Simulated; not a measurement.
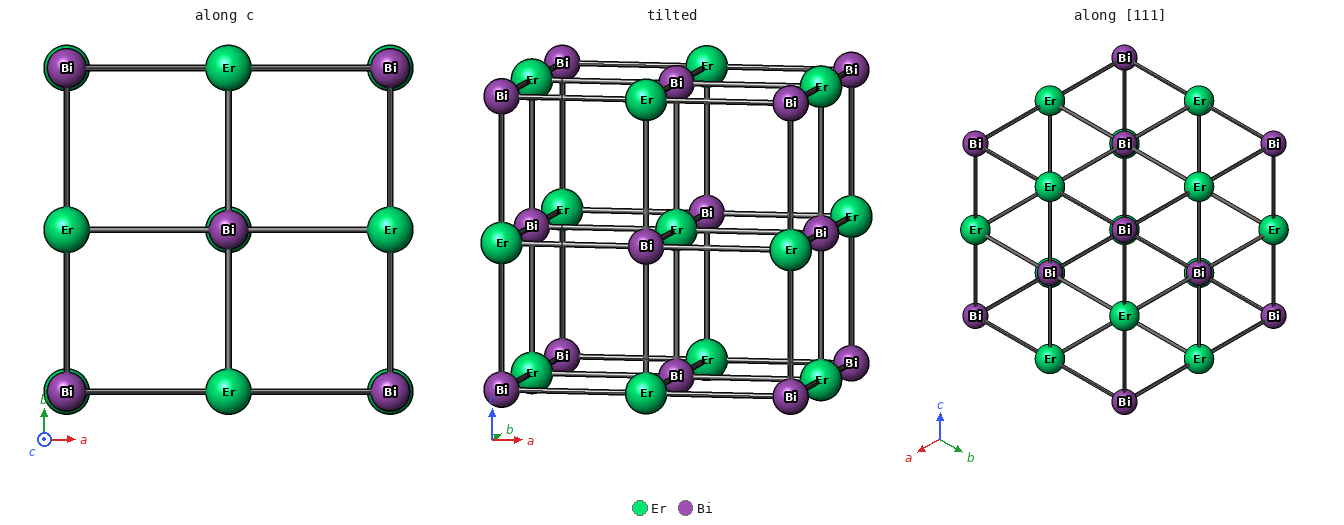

Ball-and-stick representation of a periodic structure, projected along the c axis, slightly off an axis and along [111]. Lines trace the edges of the conventional unit cell.

Q: What is the chemical formula?

A: ErBi. The cell holds 4 Er, 4 Bi, counting shared atoms by their share.

Q: Give the crystal system and centring.

A: Face-centred cubic.

Q: Identify the space group.

A: Fm-3m (No. 225), with Er on 4b and Bi on 4a.

Q: Is the bonded network molecular, chain-like, layered or three-dimensional?

A: The bonds build a three-dimensional framework.

Origin of the cell: a structure type known for this compound. Earlier steps of the study, as a rule a relaxation of our own, may have changed the cell and positions, so they can lie some per cent off the listed ones. It went into a calculation with the program.

The PBE single point with spin-orbit coupling behind this (2 atoms in its input) took 4.2 min of wall time on 4 threads of Arm Neoverse V1, with a peak memory of 1.3 GiB. The host was shared, so the time is rough. The program was a development build.
